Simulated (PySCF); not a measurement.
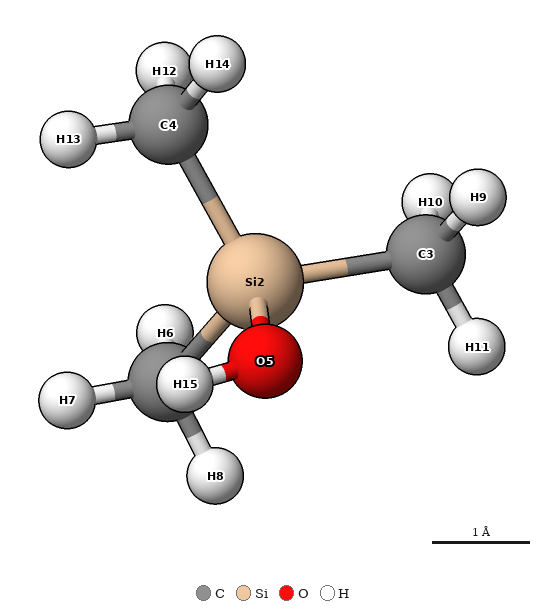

Figure 1. The input geometry of the first run (ball-and-stick view, seen at a tilt; atoms are numbered from 1 in the order of the input).

# Two runs on C3H10OSi

System: C3H10OSi (trimethylsilanol).
Method of the first run: GIAO PBE0/6-31G NMR shielding, non-relativistic, gas phase (PySCF 2.14.0).

The geometry comes from this level: PBE0-D3(BJ)/def2-SVP. Text and figures count atoms from 1; the logs count them from 0 in places.

**Input, the first run**
```
{"job": {"kind": "nmr", "xc": "PBE0", "basis": "6-31G", "pop": true}, "charge": 0, "multiplicity": 1}
C     -0.875229     0.734302    -1.361384
Si    -0.165656     0.071178     0.246425
C     -0.357753    -1.783662     0.343215
C      1.642293     0.564532     0.378119
O     -1.032439     0.667230     1.556339
H     -0.345516     0.308491    -2.229385
H     -0.784040     1.830771    -1.426931
H     -1.941876     0.478301    -1.458845
H      0.039332    -2.170715     1.294242
H      0.184158    -2.278111    -0.478638
H     -1.418638    -2.069725     0.274315
H      2.224794     0.148596    -0.460150
H      1.768139     1.659672     0.353620
H      2.085795     0.195529     1.315947
H     -1.048522     1.622667     1.655624
```

The first line tells a small driver script what to run in PySCF; the rest is the geometry in Å.

Command:
```bash
OMP_NUM_THREADS=1 python <driver script> task.json out
```

Hardware: 1 CPU thread, shared host.

**Output (the first run)**
```
coarse grid: 12168 points
cycle   1  E = -484.5773441764  dE =  2.765e-01  |g| = 8.073e-01  |ddm| = 3.175e+00
cycle   2  E = -484.4540061958  dE =  1.233e-01  |g| = 1.133e+00  |ddm| = 1.903e+00
cycle   3  E = -484.7158580931  dE = -2.619e-01  |g| = 1.414e-01  |ddm| = 1.272e+00
cycle   4  E = -484.7204146850  dE = -4.557e-03  |g| = 2.313e-02  |ddm| = 1.455e-01
cycle   5  E = -484.7205510446  dE = -1.364e-04  |g| = 1.554e-03  |ddm| = 2.139e-02
cycle   6  E = -484.7205518170  dE = -7.724e-07  |g| = 4.211e-04  |ddm| = 3.583e-03
final grid: 110480 points
cycle   7  E = -484.6669039175  dE = -7.588e-06  |g| = 7.719e-03  |ddm| = 1.534e-02
cycle   8  E = -484.6668953804  dE =  8.537e-06  |g| = 9.965e-03  |ddm| = 1.543e-02
cycle   9  E = -484.6669188426  dE = -2.346e-05  |g| = 1.181e-03  |ddm| = 9.004e-03
cycle  10  E = -484.6669191213  dE = -2.786e-07  |g| = 3.118e-05  |ddm| = 1.023e-03
cycle  11  E = -484.6669191216  dE = -3.666e-10  |g| = 1.380e-05  |ddm| = 8.522e-05
converged SCF energy = -484.6669191216

GIAO shielding tensors (ppm)
atom      isotropic    diamagn.    paramagn.     s11        s22        s33       span
  0 C      197.017     255.202     -58.185    188.916    196.416    205.720     16.805
  1 Si     412.570     878.784    -466.214    388.592    399.184    449.934     61.342
  2 C      199.102     254.270     -55.167    190.960    199.944    206.403     15.443
  3 C      196.963     255.211     -58.248    188.879    196.386    205.623     16.744
  4 O      310.533     394.691     -84.158    280.724    304.800    346.076     65.352
  5 H       32.674      31.297       1.377     28.189     30.231     39.603     11.414
  6 H       32.730      31.273       1.456     28.241     30.339     39.608     11.367
  7 H       32.396      30.920       1.476     27.741     29.698     39.748     12.007
  8 H       32.195      30.537       1.658     27.359     29.564     39.662     12.303
  9 H       32.878      31.046       1.832     28.268     30.442     39.923     11.655
 10 H       32.200      30.543       1.658     27.348     29.596     39.657     12.309
 11 H       32.679      31.303       1.376     28.196     30.242     39.599     11.403
 12 H       32.723      31.257       1.466     28.245     30.324     39.600     11.354
 13 H       32.387      30.921       1.466     27.719     29.711     39.731     12.011
 14 H       33.121      30.943       2.178     24.980     28.320     46.064     21.084
```

For the second run the input was changed thus:
```diff
-"basis": "6-31G"
+"basis": "STO-3G"
```

Predict how the results change.

The total energy of the second run is 3573.9 kcal/mol higher, which measures the change of settings and not a stability. The HOMO goes from −7.76 to −3.88 eV. The LUMO goes from 1.63 to 7.89 eV. The dipole moment goes from 2.00 to 1.13 D. Of all shieldings, the largest change is that of O5, by +102.0 ppm. The number of SCF iterations is the same. The basis functions go from 69 to 39.

**Output (the second run)**
```
coarse grid: 12168 points
cycle   1  E = -478.8817578558  dE =  1.099e-01  |g| = 5.989e-01  |ddm| = 4.352e+00
cycle   2  E = -478.8960963632  dE = -1.434e-02  |g| = 5.951e-01  |ddm| = 1.727e+00
cycle   3  E = -479.0070415728  dE = -1.109e-01  |g| = 6.209e-02  |ddm| = 9.117e-01
cycle   4  E = -479.0082196417  dE = -1.178e-03  |g| = 1.591e-02  |ddm| = 1.092e-01
cycle   5  E = -479.0082983443  dE = -7.870e-05  |g| = 1.858e-03  |ddm| = 2.416e-02
cycle   6  E = -479.0082996906  dE = -1.346e-06  |g| = 2.321e-04  |ddm| = 3.522e-03
final grid: 110480 points
cycle   7  E = -478.9716022595  dE = -5.577e-06  |g| = 4.700e-03  |ddm| = 1.563e-02
cycle   8  E = -478.9716029389  dE = -6.794e-07  |g| = 4.473e-03  |ddm| = 1.256e-02
cycle   9  E = -478.9716091858  dE = -6.247e-06  |g| = 2.302e-04  |ddm| = 6.301e-03
cycle  10  E = -478.9716092028  dE = -1.708e-08  |g| = 1.246e-05  |ddm| = 3.400e-04
cycle  11  E = -478.9716092029  dE = -6.492e-11  |g| = 5.749e-06  |ddm| = 3.563e-05
converged SCF energy = -478.9716092029

GIAO shielding tensors (ppm)
atom      isotropic    diamagn.    paramagn.     s11        s22        s33       span
  0 C      234.988     247.617     -12.629    231.271    236.532    237.161      5.890
  1 Si     504.419     869.532    -365.113    480.033    480.451    552.773     72.739
  2 C      236.224     247.002     -10.778    231.320    237.617    239.734      8.414
  3 C      234.964     247.628     -12.663    231.202    236.564    237.127      5.925
  4 O      412.524     377.857      34.667    301.225    419.046    517.300    216.075
  5 H       32.602      31.610       0.992     27.234     29.632     40.940     13.705
  6 H       32.795      31.287       1.508     27.334     30.049     41.001     13.667
  7 H       32.508      30.875       1.634     26.952     29.242     41.331     14.378
  8 H       32.194      30.539       1.655     26.430     29.165     40.987     14.557
  9 H       32.520      31.333       1.187     26.936     29.567     41.057     14.121
 10 H       32.197      30.548       1.649     26.414     29.195     40.981     14.567
 11 H       32.605      31.610       0.995     27.234     29.646     40.935     13.701
 12 H       32.784      31.271       1.513     27.326     30.037     40.989     13.663
 13 H       32.504      30.872       1.632     26.939     29.248     41.325     14.386
 14 H       36.568      31.809       4.759     28.303     32.977     48.424     20.121
```

**The two runs side by side**

| quantity | the first run | the second run |
| --- | --- | --- |
| outcome | converged | converged |
| total energy (hartree) | −484.666919 | −478.971609 |
| HOMO (eV) | −7.76 | −3.88 |
| LUMO (eV) | 1.63 | 7.89 |
| dipole moment (D) | 2.00 | 1.13 |
| shielding of C1 (ppm) | 197.0 | 235.0 |
| shielding of Si2 (ppm) | 412.6 | 504.4 |
| shielding of C3 (ppm) | 199.1 | 236.2 |
| shielding of C4 (ppm) | 197.0 | 235.0 |
| shielding of O5 (ppm) | 310.5 | 412.5 |
| shielding of H10 (ppm) | 32.9 | 32.5 |
| shielding of H15 (ppm) | 33.1 | 36.6 |
| SCF iterations | 11 | 11 |
| basis functions | 69 | 39 |
| wall time (shared host) | 5.8 s | 3.2 s |

Hardware used for the timed runs behind this: one thread of Arm Neoverse V1. The machines were shared with other jobs.
